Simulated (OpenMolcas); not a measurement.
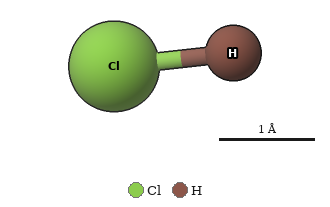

**Figure 1.** The structure as given in the input (ball-and-stick view, seen at a tilt). Bond lengths as drawn: Cl–H 1.28 Å.

Excited-state calculation, with input and output: HCl (part 1 of 2)

The run: excited-state calculation of HCl, SMILES Cl. Method and program: MC-PDFT (ftrevPBE)/ANO-RCC-VDZP, DKH2 (OpenMolcas 26.06).

The geometry comes from this level: PBE0-D4/def2-TZVP.

**Input file**
```
>>> EXPORT MOLCAS_PRINT=2

&GATEWAY
 Coord
 2
 angstrom
 Cl       0.546000      -0.178500       0.280800
 H       -0.546000       0.178500      -0.280800
 Basis
 ANO-RCC-VDZP
 Group
 NoSym

&SEWARD

&RASSCF
 FileOrb
 $CurrDir/step2.RasOrb
 Spin
 1
 Nactel
 2 0 0
 Inactive
 8
 Ras2
 2
 CIRoot
 3 3 1
 OrbListing
 Nothing
 OrbAppear
 Compact
 CMSI

&MCPDFT
 KSDFT
 FT:revPBE
 MSPDFT
 Lambda
 0.25
```

Machine: 1 thread of Intel Xeon @ 2.50GHz (Skylake/Cascade Lake), 160 GiB of memory available, shared host.

Launched with:
```bash
export MOLCAS_MEM=1860
pymolcas step18.input > step18.log
```

**Output**
```
--- Start Module: gateway ---

                                              &GATEWAY

                       available to each process: 1.9 GB of memory, 1 thread

++    Symmetry information:
      ---------------------

                    Character Table for C1

                             E
                    a        1  x, y, xy, Rz, z, xz, Ry, yz, Rx, I
--

++    Basis set information:
      ----------------------

      Basis set label: CL.ANO-RCC...4S3P1D.

      Electronic valence basis set:
      ------------------
      Associated Effective Charge  17.000000 au
      Associated Actual Charge     17.000000 au
      Nuclear Model: Point charge

      Shell  nPrim  nBasis  Cartesian Spherical Contaminant
         s      17       4        X
         p      12       3        X
         d       5       1                 X

      Basis set label: H.ANO-RCC...2S1P.

      Electronic valence basis set:
      ------------------
      Associated Effective Charge   1.000000 au
      Associated Actual Charge      1.000000 au
      Nuclear Model: Point charge

      Shell  nPrim  nBasis  Cartesian Spherical Contaminant
         s       8       2        X
         p       4       1        X
--

++    Molecular structure info:
      -------------------------

                    ************************************************
                    **** Cartesian Coordinates / bohr, angstrom ****
                    ************************************************

     Center  Label                x              y              z                     x              y              z
        1      CL1              1.031790      -0.337316       0.530635              0.546000      -0.178500       0.280800
        2      H2              -1.031790       0.337316      -0.530635             -0.546000       0.178500      -0.280800
--

            Nuclear Potential Energy              7.03477695 au

--- Stop Module: gateway /rc=_RC_ALL_IS_WELL_ ---

--- Start Module: seward ---

                                              &SEWARD

                       available to each process: 1.9 GB of memory, 1 thread

               SEWARD will generate:
                  Multipole Moment integrals up to order  2
                  Kinetic Energy integrals
                  Nuclear Attraction integrals (point charge)
                  One-Electron Hamiltonian integrals
                  Velocity integrals
                  Relativistic Douglas-Kroll-Hess integrals:
                    - Parametrization         : EXP
                    - DKH order of Hamiltonian: 2
                    - DKH order of Properties : 0
                         - multipole moment operators
                         - electric potential operators
                         - contact operators
                  Orbital angular momentum around (  0.9740  -0.3184   0.5009 )
                  Velocity quadrupole around (  0.9740  -0.3184   0.5009 )
                  Atomic mean-field integrals
                  Two-Electron Repulsion integrals

                   Integrals are discarded if absolute value <: 1.00E-14
                   Integral cutoff threshold is set to       <: 1.00E-16

            Nuclear Potential Energy              7.03477695 au

      Basis set specifications :
      Symmetry species         a
      Basis functions           23

--- Stop Module: seward /rc=_RC_ALL_IS_WELL_ ---
--- Module seward spent 1 second ---

--- Start Module: rasscf ---

                                              &RASSCF

                       available to each process: 1.9 GB of memory, 1 thread

      Header of the ONEINT file:
      --------------------------

      OrdInt status: non-squared

      Cartesian coordinates in angstrom:
      -----------------------------------------------------
      No.  Label        X            Y            Z
      -----------------------------------------------------
       1   CL1        0.54600000  -0.17850000   0.28080000
       2   H2        -0.54600000   0.17850000  -0.28080000
      -----------------------------------------------------
      Nuclear repulsion energy =    7.03477695

++    Wave function specifications:
      -----------------------------

      Number of closed shell electrons          16
      Number of electrons in active shells       2
      Max number of holes in RAS1 space          0
      Max nr of electrons in RAS3 space          0
      Number of inactive orbitals                8
      Number of active orbitals                  2
      Number of secondary orbitals              13
      Spin quantum number                      0.0
      State symmetry                             1
--

++    Orbital specifications:
      -----------------------

      Symmetry species                           1
                                                 a
      Frozen orbitals                            0
      Inactive orbitals                          8
      Active orbitals                            2
      RAS1 orbitals                              0
      RAS2 orbitals                              2
      RAS3 orbitals                              0
      Secondary orbitals                        13
      Deleted orbitals                           0
      Number of basis functions                 23
--

++    CI expansion specifications:
      ----------------------------

      Number of CSFs                             3
      Number of spin combinations                3
      Number of determinants                     4
      Number of root(s) required                 3
      Root chosen for geometry opt.              3
      CI roots used                              1     2     3
      weights                                0.333 0.333 0.333
      highest root included in the CI            3
      max. size of the explicit Hamiltonian      3
--

++    Optimization specifications:
      ----------------------------

      RASSCF algorithm: Conventional
      Maximum number of macro iterations       200
      Maximum number of SX iterations          100
      Threshold for RASSCF energy            1.000E-08
      Threshold for max MO rotation          1.000E-01
      Threshold for max BLB element          1.000E-04
      Level shift parameter                  5.000E-01
      Make Quasi-Newton update
--

      The MO-coefficients are taken from the file:
      step2.RasOrb
      Title: RASSCF average (pseudo-natural) orbitals

      Total molecular charge    0.00

      ************************************************************************************************************************
      *                                            Wave function control section                                             *
      ************************************************************************************************************************

                                         RASSCF iterations: Energy and convergence statistics
                                         ----------------------------------------------------

          iter iter root      energy       change     param      element    value   shift minimum  type update hh:mm:ss
 Nr of preliminary CI iterations:   1
        1   1    3    0  -461.02031477    0.00E+00   1.42E-06   10  23 1  2.54E-06   0.26   0.00    SX    NO    0:00:00
        2   1    2    0  -461.02031477   -2.18E-11   7.20E-07    6   9 1  9.16E-07   0.26   0.00    SX    NO    0:00:00
        3   1    2    0  -461.02031477   -2.79E-12   4.15E-07    6   9 1  5.29E-07   0.26   0.00    SX    NO    0:00:00
        4   1    2    0  -461.02031477   -7.96E-13   2.43E-07    6   9 1  3.10E-07   0.26   0.00    SX    NO    0:00:00
      Convergence after  4 iterations
        5   1    2    0  -461.02031477   -1.99E-12   2.43E-07    6   9 1  1.80E-07   0.26   0.00    SX    NO    0:00:00

    CMS INTERMEDIATE-STATE OPTIMIZATION
     START MATRIX          XMS INTERMEDIATE STATES
     OPT ALGO                               NEWTON
     Q_a-a THRESHOLD                      1.00E-08
     GRAD  THRESHOLD                      1.00E-10
     MAX CYCLES                                100
     MIN CYCLES                                  5
 =======================================================================
      Cycle       Q_a-a        Difference  # Pos.     Largest    Step
                                           Hessian    Gradient   Scaled
 -----------------------------------------------------------------------
         0      2.39254634     0.00E+000      0     0.0000E+000   1.0
         1      2.47696962     8.44E-002      2     1.0575E-001   1.0
         2      2.49260878     1.56E-002      1     8.6129E-002   1.0
         3      2.49351204     9.03E-004      1     2.1475E-002   1.0
         4      2.49351552     3.49E-006      1     5.2874E-004   1.0
         5      2.49352914     1.36E-005      1     1.0571E-003   1.0
         6      2.49358369     5.46E-005      1     2.1110E-003   1.0
         7      2.49380348     2.20E-004      1     4.1970E-003   1.0
         8      2.49470558     9.02E-004      1     8.1844E-003   1.0
         9      2.49473309     2.75E-005      1     1.4328E-002   1.0
        10      2.49674689     2.01E-003      0     3.8785E-002   1.0
        11      2.49683949     9.26E-005      0     6.8513E-003   1.0
        12      2.49684017     6.81E-007      0     5.5081E-004   1.0
        13      2.49684017     5.77E-011      0     5.0377E-006   1.0
        14      2.49684017    -4.44E-016      0     4.3696E-010   1.0
        15      2.49684017     8.88E-016      0     1.9626E-016   1.0
    CONVERGENCE REACHED
 =======================================================================

 =======================================================================

           Do_Rotate.txt is found in scratch directory.
           Following properties are for CMS intermediate states.

 =======================================================================

      ************************************************************************************************************************
                                                      Wave function printout:
                       occupation of active orbitals, and spin coupling of open shells (u,d: Spin up or down)
      ************************************************************************************************************************

      Note: transformation to natural orbitals
      has been made, which may change the order of the CSFs.

      printout of CI-coefficients larger than  0.05 for root  1
      energy=    -461.076586
      conf/sym  11     Coeff  Weight
             1  20   0.62574 0.39155
             2  ud   0.71195 0.50687
             3  02   0.31873 0.10159

      printout of CI-coefficients larger than  0.05 for root  2
      energy=    -461.335146
      conf/sym  11     Coeff  Weight
             1  20  -0.77843 0.60595
             2  ud   0.54373 0.29565
             3  02   0.31369 0.09840

      printout of CI-coefficients larger than  0.05 for root  3
      energy=    -460.649212
      conf/sym  11     Coeff  Weight
             1  20   0.05003 0.00250
             2  ud  -0.44439 0.19748
             3  02   0.89443 0.80001

      Natural orbitals and occupation numbers for root  1
      sym 1:   1.994152   0.005848

      Natural orbitals and occupation numbers for root  2
      sym 1:   1.620739   0.379261

      Natural orbitals and occupation numbers for root  3
      sym 1:   0.005848   1.994152

      ************************************************************************************************************************
      *                                                    Final results                                                     *
      ************************************************************************************************************************

++    Final optimization conditions:
      ------------------------------

      Average CI energy                            -461.02031477
      RASSCF energy for state  3                   -460.64921209
      Super-CI energy                                -0.00000000
      RASSCF energy change                           -0.00000000
      Max change in MO coefficients              -3.892E-07
      Max non-diagonal density matrix element     2.429E-07
      Maximum BLB matrix element                  1.801E-07
      (orbital pair   6,   9 in symmetry   1)
      Norm of electronic gradient            2.422E-01
--

      Final state energy(ies):
      ------------------------

::    RASSCF root number  1 Total energy:   -461.07658578
::    RASSCF root number  2 Total energy:   -461.33514645
::    RASSCF root number  3 Total energy:   -460.64921209
      Von Neumann Entropy (Root   1) =  0.02883

      Mulliken population analysis for root number:  1
      -----------------------------------------------

++    Molecular charges:
      ------------------

      Mulliken charges per centre
      ---------------------------

                CL1     H2
      Total   17.3069  0.6931

      N-E     -0.3069  0.3069

      Total electronic charge=   18.000000

      Total            charge=   -0.000000
--

      Expectation values of various properties for root number:  1
      -----------------------------------------------------------

++    Molecular properties:
      ---------------------

      Charge (e):
                      =   -0.0000
      Dipole Moment (debye):
      Origin of the operator (angstrom)=    0.5154   -0.1685    0.2651
                   X= -3.7372E+00               Y=  1.2218E+00               Z= -1.9220E+00           Total=  4.3764E+00
      Quadrupole Moment (debye*angstrom):
      Origin of the operator (angstrom)=    0.5154   -0.1685    0.2651
                  XX= -1.4951E+01              XY= -5.9860E-01              XZ=  9.4166E-01              YY= -1.6587E+01
                  YZ= -3.0785E-01              ZZ= -1.6298E+01
      In traceless form (debye*angstrom)
                  XX=  1.4910E+00              XY= -8.9790E-01              XZ=  1.4125E+00              YY= -9.6195E-01
                  YZ= -4.6177E-01              ZZ= -5.2907E-01
--

      LoProp population analysis for root number:  1
      -----------------------------------------------

++    LoProp analysis:
      ----------------

++    Static properties:
      ------------------

      LoProp Charges per center

                   CL1      H2
      Nuclear     17.0000   1.0000
      Electronic -17.3633  -0.6367

      Total       -0.3633   0.3633
--

      Natural Bond Order analysis for root number:  1
```

Cost: the OpenMolcas run behind this (2 atoms in its input) took 4.2 s of wall time on one thread of Intel Xeon Platinum 8259CL (Skylake/Cascade Lake). The machine was shared, so the time is rough.
